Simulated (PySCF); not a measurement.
**C$_{3}$H$_{10}$F$_{2}$N$_{2}$Si: density, localisation and related maps**

Input

```
{"job": {"kind": "uv", "xc": "CAM-B3LYP", "basis": "def2-SVPD", "nstates": 8, "ntriplets": 3}, "charge": 0, "multiplicity": 1}
C      2.394524    -1.124218     0.138911
N      0.978501    -0.877536     0.018827
Si     0.294909     0.588230    -0.534226
N      0.468544     1.733715     0.746272
C     -1.577347     0.366117    -0.778921
C     -2.246901    -0.292718     0.390987
F     -1.913614    -1.609350     0.478041
F     -3.606783    -0.281303     0.263386
H      2.593746    -1.763937     1.000881
H      2.810628    -1.606729    -0.751740
H      2.910532    -0.178141     0.281981
H      0.455051    -1.731931    -0.085536
H      0.839527     1.045222    -1.829460
H      0.082338     2.658038     0.641372
H      1.348563     1.786164     1.233151
H     -1.794503    -0.218884    -1.670358
H     -2.038892     1.341208    -0.912233
H     -2.007581     0.172369     1.357006
```

Command:

```sh
OMP_NUM_THREADS=1 python probes_run.py task.json out
```

Geometry: GFN2-xTB.

Computed with CAM-B3LYP/def2-SVPD, SCF density, gas phase (PySCF 2.14.0).

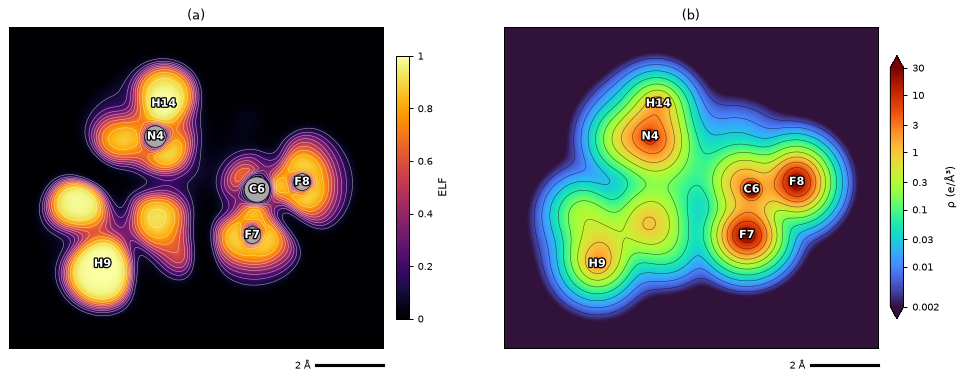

Figure 1. (a) ELF; (b) electron density on the plane of atoms F7, C6 and F8. Grey discs cover the atomic cores in the ELF map.

### Describe what can be read from this map.

- Atoms in the plane: N, C, F and H.
- C–F (1.36 Å): ρ is about 2.2 e/Å³ halfway, with its minimum of 1.7 e/Å³ about 0.5 Å from C; the ELF peaks at about 0.85 between the atoms, as expected for a polar covalent bond.
- N–H (1.01 Å): ρ at the midpoint is about 2.8 e/Å³; the ELF climbs to about 1 towards the hydrogen, as it does in any bond to H; an ordinary covalent bond to hydrogen.
- The ELF also peaks beside F7, N2 and F8, away from the bonds: lone-pair regions.

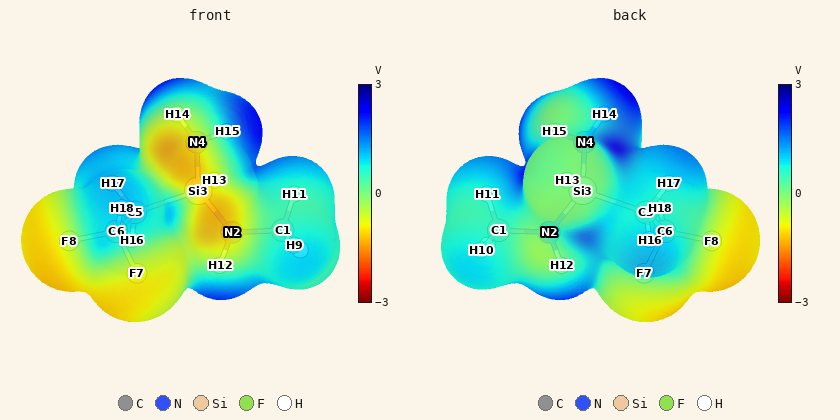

Figure 2. The molecular electrostatic potential painted on the density surface at 0.004 e/bohr³, seen from the front and from behind; the colour scale runs from red (negative) to blue (positive).

### Which sites attract a positive test charge, and which a negative one?

A positive charge is drawn to the negative regions and a negative charge to the positive ones. The most negative region (about −1.3 V) lies over N2 and N4, the most positive (about +2.3 V) over Si3, H14 and H15.

### How polar is the molecule by this calculation?

Its dipole moment is 3.19 D.

Cost: the TDDFT CAM-B3LYP/def2-SVPD run behind this (18 atoms in its input) took 2.1 min of wall time on one thread of Arm Neoverse N1, with a peak memory of 1.2 GiB. The host was shared with other jobs.
